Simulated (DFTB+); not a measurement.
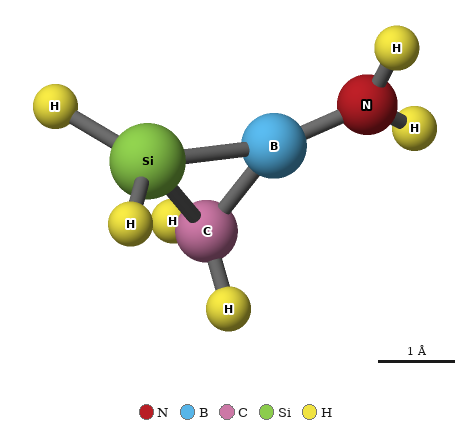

**Figure 1.** The structure as given in the input (ball-and-stick view, seen at a tilt).

Geometry relaxation of CH6BNSi (part 1 of 4)

System: CH6BNSi, SMILES NB1C[SiH2]1.
Method: GFN1-xTB, R-SCC, dispersion built in (DFTB+ 25.1).

The run did not end well. The geometry comes from this level: GFN2-xTB.

**Output**
```
|  DFTB+ development version (commit: a23bfb2)

Reading input file 'dftb_in.hsd'
Parser version: 14

--------------------------------------------------------------------------------
WARNING!
-> This driver is deprecated and will be removed in future versions.
Please use the GeometryOptimisation driver instead.
Path: dftbplusinput/Driver/gDIIS
Line: 4-9 (File: dftb_in.hsd)

Processed input in HSD format written to 'dftb_pin.hsd'

Starting initialization...
--------------------------------------------------------------------------------
OpenMP threads:              1
Chosen random seed:          496213176
Current stacksize:           unlimited
Mode:                        Modified gDIIS relaxation
WARNING!
-> This geometry optimisation method requires force related energies for accurate minimisation.
Self consistent charges:     Yes
SCC-tolerance:                 0.100000E-04
Max. scc iterations:                    100
Shell resolved Hubbard:      Yes
Spin polarisation:           No
Nr. of up electrons:            11.000000
Nr. of down electrons:          11.000000
Periodic boundaries:         No
Electronic solver:           Relatively robust
Mixer:                       Broyden mixer
Mixing parameter:                  0.200000
Nr. of chrg. vec. in memory:            100
Max. SCC-cycles:                        100
Nr. of moved atoms:                      10
Max. nr. of geometry steps:             100
Force tolerance:               0.100000E-02
tblite library version:      0.3.0
-> parametrization:          GFN1-xTB
-> repulsion:                Yes
-> dispersion:               Yes
-> halogen bonding:          Yes
-> electrostatics:           Yes
   -> isotropic:             Yes
   -> anisotropic:           No
   -> third-order:           Yes
Electronic temperature:              0.950045E-03 H      0.258520E-01 eV
Initial charges:             Set automatically (system chrg:   0.000E+00)
Included shells:             N:  s, p
                             B:  s, p
                             C:  s, p
                            Si:  s, p, d
                             H:  s, s2
Extra options:
                             Mulliken analysis
Force type                   original

--------------------------------------------------------------------------------

***  Geometry step: 0

 iSCC Total electronic   Diff electronic      SCC error
    1   -0.11913242E+02    0.00000000E+00    0.14256949E+01
    2   -0.11931304E+02   -0.11913242E+02    0.10566270E+01
    3   -0.11932304E+02   -0.18061962E-01    0.32177152E+00
    4   -0.11940339E+02   -0.99984333E-03    0.41305131E-01
    5   -0.11940395E+02   -0.80348814E-02    0.21325926E-01
    6   -0.11940517E+02   -0.56117257E-04    0.36215552E-02
    7   -0.11940518E+02   -0.12184203E-03    0.26649914E-02
    8   -0.11940519E+02   -0.17089559E-05    0.14821023E-02
    9   -0.11940519E+02   -0.28878474E-06    0.38607173E-03
   10   -0.11940519E+02   -0.58147670E-07    0.71120246E-04
   11   -0.11940519E+02   -0.22987713E-07    0.56418988E-04
   12   -0.11940519E+02   -0.36237680E-09    0.20070401E-04
   13   -0.11940519E+02   -0.29407410E-09    0.28575290E-05

Total Energy:                      -11.7793813055 H         -320.5333 eV
Extrapolated to 0K:                -11.7793813055 H         -320.5333 eV
Total Mermin free energy:          -11.7793813055 H         -320.5333 eV
Force related energy:              -11.7793813055 H         -320.5333 eV

Maximal force component:             0.238394E-01
Averaged force norm:                 0.147126E-01

--------------------------------------------------------------------------------

***  Geometry step: 1

 iSCC Total electronic   Diff electronic      SCC error
    1   -0.11938779E+02    0.00000000E+00    0.18070064E-01
    2   -0.11938787E+02    0.17398456E-02    0.12294461E-01
    3   -0.11938789E+02   -0.81014738E-05    0.36547203E-02
    4   -0.11938790E+02   -0.22464600E-05    0.70224193E-03
    5   -0.11938790E+02   -0.60815180E-06    0.21573855E-03
    6   -0.11938790E+02   -0.36997641E-07    0.10087991E-03
    7   -0.11938790E+02   -0.17251569E-08    0.27233199E-04
    8   -0.11938790E+02   -0.59220895E-09    0.32555482E-05

Total Energy:                      -11.7766423253 H         -320.4587 eV
Extrapolated to 0K:                -11.7766423253 H         -320.4587 eV
Total Mermin free energy:          -11.7766423253 H         -320.4587 eV
Force related energy:              -11.7766423253 H         -320.4587 eV

Maximal force component:             0.316714E-01
Averaged force norm:                 0.212134E-01

--------------------------------------------------------------------------------

***  Geometry step: 2

 iSCC Total electronic   Diff electronic      SCC error
    1   -0.11943511E+02    0.00000000E+00    0.41259174E-01
    2   -0.11943557E+02   -0.47207324E-02    0.28044054E-01
    3   -0.11943570E+02   -0.46097464E-04    0.88012608E-02
    4   -0.11943574E+02   -0.13107996E-04    0.16755227E-02
    5   -0.11943574E+02   -0.38943369E-05    0.67851584E-03
    6   -0.11943574E+02   -0.23759145E-06    0.26665490E-03
    7   -0.11943574E+02   -0.23863294E-08    0.64579568E-04
    8   -0.11943574E+02   -0.44028940E-08    0.10591064E-04
    9   -0.11943574E+02   -0.41416115E-09    0.53554277E-05

Total Energy:                      -11.7811202529 H         -320.5806 eV
Extrapolated to 0K:                -11.7811202529 H         -320.5806 eV
Total Mermin free energy:          -11.7811202529 H         -320.5806 eV
Force related energy:              -11.7811202529 H         -320.5806 eV

Maximal force component:             0.151353E-01
Averaged force norm:                 0.109470E-01

--------------------------------------------------------------------------------

***  Geometry step: 3

 iSCC Total electronic   Diff electronic      SCC error
    1   -0.11940580E+02    0.00000000E+00    0.14186217E-01
    2   -0.11940589E+02    0.29942778E-02    0.10398443E-01
    3   -0.11940592E+02   -0.96304280E-05    0.30937848E-02
    4   -0.11940592E+02   -0.25021663E-05    0.45120951E-03
    5   -0.11940592E+02   -0.62674501E-06    0.23519425E-03
    6   -0.11940592E+02   -0.23465994E-08    0.44663918E-04
    7   -0.11940592E+02   -0.14381101E-08    0.87263423E-05

Total Energy:                      -11.7827859684 H         -320.6259 eV
Extrapolated to 0K:                -11.7827859684 H         -320.6259 eV
Total Mermin free energy:          -11.7827859684 H         -320.6259 eV
Force related energy:              -11.7827859684 H         -320.6259 eV

Maximal force component:             0.864451E-02
Averaged force norm:                 0.636765E-02

--------------------------------------------------------------------------------

***  Geometry step: 4

 iSCC Total electronic   Diff electronic      SCC error
    1   -0.11940440E+02    0.00000000E+00    0.97932265E-03
    2   -0.11940440E+02    0.15242444E-03    0.63917747E-03
    3   -0.11940440E+02   -0.56426407E-07    0.25610571E-03
    4   -0.11940440E+02   -0.19298081E-07    0.55474001E-04
    5   -0.11940440E+02   -0.12720491E-08    0.13796941E-04
    6   -0.11940440E+02   -0.20705393E-09    0.37668347E-05

Total Energy:                      -11.7827753441 H         -320.6256 eV
Extrapolated to 0K:                -11.7827753441 H         -320.6256 eV
Total Mermin free energy:          -11.7827753441 H         -320.6256 eV
Force related energy:              -11.7827753441 H         -320.6256 eV

Maximal force component:             0.910830E-02
Averaged force norm:                 0.631694E-02

--------------------------------------------------------------------------------

***  Geometry step: 5

 iSCC Total electronic   Diff electronic      SCC error
    1   -0.11937912E+02    0.00000000E+00    0.11309259E-01
    2   -0.11937916E+02    0.25279094E-02    0.88025089E-02
    3   -0.11937917E+02   -0.41863551E-05    0.19309827E-02
    4   -0.11937918E+02   -0.10942549E-05    0.41076862E-03
    5   -0.11937918E+02   -0.69015877E-06    0.21821071E-03
    6   -0.11937918E+02   -0.40122803E-08    0.58829740E-04
    7   -0.11937918E+02    0.13872814E-09    0.92494086E-05

Total Energy:                      -11.7834512449 H         -320.6440 eV
Extrapolated to 0K:                -11.7834512449 H         -320.6440 eV
Total Mermin free energy:          -11.7834512449 H         -320.6440 eV
Force related energy:              -11.7834512449 H         -320.6440 eV

Maximal force component:             0.687366E-02
Averaged force norm:                 0.487483E-02

--------------------------------------------------------------------------------

***  Geometry step: 6

 iSCC Total electronic   Diff electronic      SCC error
    1   -0.11936936E+02    0.00000000E+00    0.10801685E-01
    2   -0.11936939E+02    0.98192829E-03    0.77466242E-02
    3   -0.11936939E+02   -0.24578964E-05    0.21882888E-02
    4   -0.11936939E+02   -0.60737448E-06    0.43843779E-03
    5   -0.11936939E+02   -0.23044297E-06    0.15271874E-03
    6   -0.11936939E+02   -0.47866155E-08    0.66869500E-04
    7   -0.11936939E+02   -0.24478020E-09    0.11987185E-04
    8   -0.11936939E+02   -0.35725556E-09    0.10886762E-05

Total Energy:                      -11.7838643979 H         -320.6553 eV
Extrapolated to 0K:                -11.7838643979 H         -320.6553 eV
Total Mermin free energy:          -11.7838643979 H         -320.6553 eV
Force related energy:              -11.7838643979 H         -320.6553 eV

Maximal force component:             0.430804E-02
Averaged force norm:                 0.364696E-02

--------------------------------------------------------------------------------

***  Geometry step: 7

 iSCC Total electronic   Diff electronic      SCC error
    1   -0.11937505E+02    0.00000000E+00    0.62999131E-02
    2   -0.11937506E+02   -0.56561901E-03    0.42464543E-02
    3   -0.11937507E+02   -0.12642538E-05    0.14241240E-02
    4   -0.11937507E+02   -0.37092097E-06    0.29044454E-03
    5   -0.11937507E+02   -0.78192299E-07    0.65712957E-04
    6   -0.11937507E+02   -0.58936376E-08    0.39905567E-04
    7   -0.11937507E+02   -0.12489565E-09    0.10572181E-04
    8   -0.11937507E+02   -0.48279603E-10    0.70058277E-06

Total Energy:                      -11.7839556685 H         -320.6577 eV
Extrapolated to 0K:                -11.7839556685 H         -320.6577 eV
Total Mermin free energy:          -11.7839556685 H         -320.6577 eV
Force related energy:              -11.7839556685 H         -320.6577 eV

Maximal force component:             0.298869E-02
Averaged force norm:                 0.278834E-02

--------------------------------------------------------------------------------

***  Geometry step: 8

 iSCC Total electronic   Diff electronic      SCC error
    1   -0.11938557E+02    0.00000000E+00    0.14980705E-02
    2   -0.11938557E+02   -0.10500878E-02    0.10750274E-02
    3   -0.11938557E+02   -0.96869725E-07    0.53414219E-03
    4   -0.11938557E+02   -0.27286530E-07    0.41554396E-04
    5   -0.11938557E+02   -0.14234482E-07    0.89724211E-05

Total Energy:                      -11.7840743699 H         -320.6610 eV
Extrapolated to 0K:                -11.7840743699 H         -320.6610 eV
Total Mermin free energy:          -11.7840743699 H         -320.6610 eV
Force related energy:              -11.7840743699 H         -320.6610 eV

Maximal force component:             0.216992E-02
Averaged force norm:                 0.242959E-02

--------------------------------------------------------------------------------

***  Geometry step: 9

 iSCC Total electronic   Diff electronic      SCC error
    1   -0.11939015E+02    0.00000000E+00    0.11347821E-01
    2   -0.11939017E+02   -0.45816471E-03    0.82790232E-02
    3   -0.11939018E+02   -0.19553273E-05    0.20227150E-02
    4   -0.11939018E+02   -0.62583351E-06    0.38874403E-03
    5   -0.11939018E+02   -0.22415760E-06    0.13225357E-03
    6   -0.11939018E+02   -0.57706995E-08    0.63222246E-04
    7   -0.11939018E+02   -0.29027625E-09    0.11445557E-04
    8   -0.11939018E+02   -0.27128344E-09    0.12729931E-05

Total Energy:                      -11.7843429807 H         -320.6683 eV
Extrapolated to 0K:                -11.7843429807 H         -320.6683 eV
Total Mermin free energy:          -11.7843429807 H         -320.6683 eV
Force related energy:              -11.7843429807 H         -320.6683 eV

Maximal force component:             0.206212E-02
Averaged force norm:                 0.206001E-02

--------------------------------------------------------------------------------

***  Geometry step: 10

 iSCC Total electronic   Diff electronic      SCC error
    1   -0.11939342E+02    0.00000000E+00    0.11435912E-01
    2   -0.11939343E+02   -0.32363472E-03    0.82435969E-02
    3   -0.11939344E+02   -0.15646161E-05    0.18488646E-02
    4   -0.11939344E+02   -0.51178542E-06    0.30086247E-03
    5   -0.11939344E+02   -0.16002291E-06    0.86833266E-04
    6   -0.11939344E+02   -0.43804693E-08    0.41835583E-04
    7   -0.11939344E+02   -0.20066970E-09    0.14395275E-04
    8   -0.11939344E+02   -0.16659030E-09    0.13485214E-05

Total Energy:                      -11.7844383153 H         -320.6709 eV
Extrapolated to 0K:                -11.7844383153 H         -320.6709 eV
Total Mermin free energy:          -11.7844383153 H         -320.6709 eV
Force related energy:              -11.7844383153 H         -320.6709 eV

Maximal force component:             0.564202E-02
Averaged force norm:                 0.335593E-02

--------------------------------------------------------------------------------

***  Geometry step: 11

 iSCC Total electronic   Diff electronic      SCC error
    1   -0.11938851E+02    0.00000000E+00    0.68797840E-02
    2   -0.11938852E+02    0.49313530E-03    0.49841011E-02
    3   -0.11938852E+02   -0.12422583E-05    0.12409715E-02
    4   -0.11938852E+02   -0.38222314E-06    0.18406111E-03
    5   -0.11938852E+02   -0.73501937E-07    0.62710026E-04
    6   -0.11938852E+02   -0.14574599E-08    0.41231861E-04
    7   -0.11938852E+02   -0.12241941E-09    0.79578046E-05

Total Energy:                      -11.7844430188 H         -320.6710 eV
Extrapolated to 0K:                -11.7844430188 H         -320.6710 eV
Total Mermin free energy:          -11.7844430188 H         -320.6710 eV
Force related energy:              -11.7844430188 H         -320.6710 eV

Maximal force component:             0.954310E-02
Averaged force norm:                 0.456516E-02

--------------------------------------------------------------------------------

***  Geometry step: 12

 iSCC Total electronic   Diff electronic      SCC error
    1   -0.11938418E+02    0.00000000E+00    0.19297165E-01
    2   -0.11938427E+02    0.43428193E-03    0.14080237E-01
    3   -0.11938429E+02   -0.85370724E-05    0.31434231E-02
    4   -0.11938430E+02   -0.25510937E-05    0.50782819E-03
    5   -0.11938430E+02   -0.66517792E-06    0.21817891E-03
    6   -0.11938430E+02   -0.11558708E-07    0.80063075E-04
    7   -0.11938430E+02    0.19925395E-10    0.14973308E-04
    8   -0.11938430E+02   -0.52433613E-09    0.19604272E-05

Total Energy:                      -11.7844286186 H         -320.6706 eV
Extrapolated to 0K:                -11.7844286186 H         -320.6706 eV
Total Mermin free energy:          -11.7844286186 H         -320.6706 eV
Force related energy:              -11.7844286186 H         -320.6706 eV

Maximal force component:             0.177501E-02
Averaged force norm:                 0.178433E-02

--------------------------------------------------------------------------------

***  Geometry step: 13

 iSCC Total electronic   Diff electronic      SCC error
    1   -0.11937575E+02    0.00000000E+00    0.17062439E-01
    2   -0.11937581E+02    0.85460633E-03    0.12149405E-01
    3   -0.11937583E+02   -0.56387888E-05    0.25406160E-02
    4   -0.11937583E+02   -0.16698765E-05    0.39038650E-03
    5   -0.11937583E+02   -0.43594365E-06    0.15050111E-03
    6   -0.11937583E+02   -0.19826652E-07    0.89321243E-04
    7   -0.11937583E+02   -0.42336268E-09    0.17011157E-04
    8   -0.11937583E+02   -0.22311752E-09    0.24919369E-05

Total Energy:                      -11.7849188645 H         -320.6840 eV
Extrapolated to 0K:                -11.7849188645 H         -320.6840 eV
Total Mermin free energy:          -11.7849188645 H         -320.6840 eV
Force related energy:              -11.7849188645 H         -320.6840 eV

Maximal force component:             0.250630E-02
Averaged force norm:                 0.189568E-02

--------------------------------------------------------------------------------

***  Geometry step: 14

 iSCC Total electronic   Diff electronic      SCC error
    1   -0.11937982E+02    0.00000000E+00    0.47947125E-02
    2   -0.11937984E+02   -0.39875973E-03    0.25546910E-02
    3   -0.11937984E+02   -0.17129105E-05    0.13086749E-02
    4   -0.11937984E+02   -0.55187659E-06    0.20216167E-03
    5   -0.11937984E+02   -0.31041102E-07    0.69412321E-04
    6   -0.11937984E+02   -0.20085285E-08    0.31972918E-04
    7   -0.11937984E+02   -0.18724222E-09    0.65610283E-05

Total Energy:                      -11.7849121189 H         -320.6838 eV
Extrapolated to 0K:                -11.7849121189 H         -320.6838 eV
Total Mermin free energy:          -11.7849121189 H         -320.6838 eV
Force related energy:              -11.7849121189 H         -320.6838 eV

Maximal force component:             0.453545E-02
Averaged force norm:                 0.328635E-02

--------------------------------------------------------------------------------

***  Geometry step: 15
```

The DFTB+ run behind this (10 atoms in its input) lasted 0.34 s of wall time on one thread of Intel Xeon 6975P-C (Granite Rapids). Command: `dftb+ > output.log`. The host was shared with other jobs.
